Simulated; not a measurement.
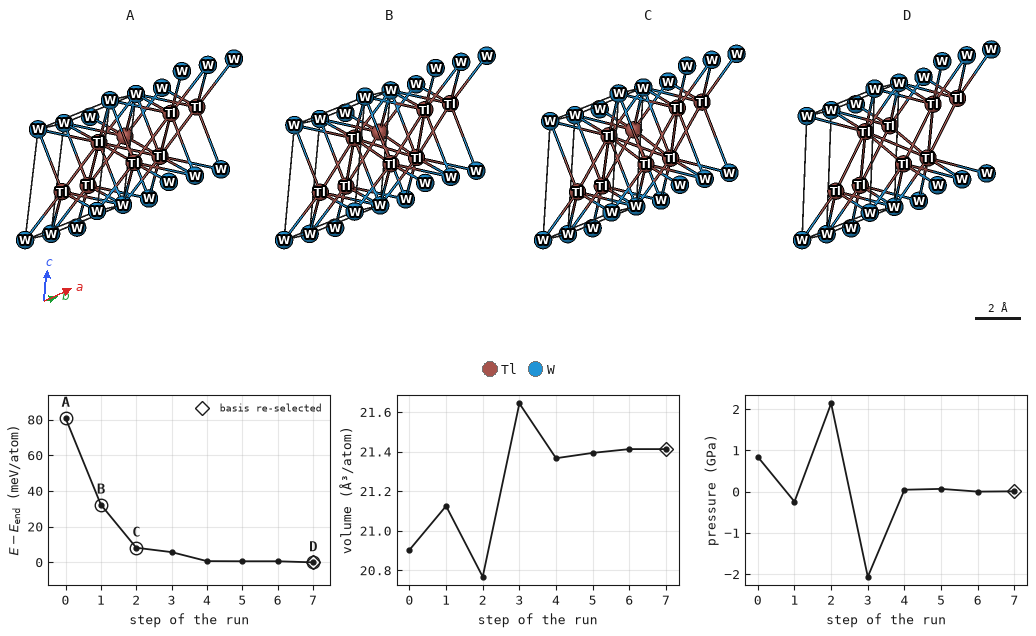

Frames of a relaxation of crystalline Tl₂W (a generated structure, set up in I4/mmm), marked on the history of the run. Style: ball-and-stick. Shown: the cell of the calculation, repeated 2 × 2 × 1 with one cell outlined, from a free direction.

The start is a swapped structure.

The calculation used an electronic-structure code, DFT, PAW plane waves, r2SCAN. Settings: plane-wave cutoff 500 eV; k-point mesh 9 × 9 × 9; occupations fermi dirac; smearing width 0.1 eV; no spin polarisation; cell and atoms relaxed; force threshold 0.03 eV/Å; at most 60 steps.

Describe the path.

Answer. After 6 accepted moves (7 points after the start) the energy has fallen by 81.0 meV per atom. The largest force component goes from 0.49 to 0.00073 eV/Å. The pressure goes from 0.85 to 0.01 GPa. At 1 point the geometry stayed and the basis and grid were re-selected for the new cell (energy shift of 0.6 meV per atom at most each time). The largest moves relative to the cell, 0.16 Å, are those of Tl atoms. W stays in place. Cell: a = b 3.720 → 3.506 Å (−5.8 %), c 5.240 → 5.785 Å (+10.4 %), α 69.2° → 72.4°, β 69.2° → 72.4°. Volume +2.4 %. Some distances before and after: Tl–W 3.033 → 3.658 Å, Tl–Tl 3.046 → 3.242 Å, Tl–Tl 2.996 → 3.138 Å, Tl–W 3.027 → 2.934 Å. The space group stays I4/mmm (No. 139). From step 0 to 1: Tl atoms move most (0.09 Å), volume +1.1 %, energy −48.7 meV per atom. From step 1 to 2: Tl atoms move most (0.02 Å), volume −1.7 %, energy −24.2 meV per atom. From step 2 to 7: Tl atoms move most (0.04 Å), volume +3.1 %, energy −8.2 meV per atom.

The run behind this (3 atoms in its input) took 31 s of wall time on 2 threads of AMD EPYC 9R45 (Zen 5), with a peak memory of 0.68 GiB. The command was `dft run input.yaml --threads 2 --pin off --max-ram 3584MiB --backend cpu --events-out ev --progress --plain --runs-dir out`. The host was shared, so the time is rough. The program was a development build.
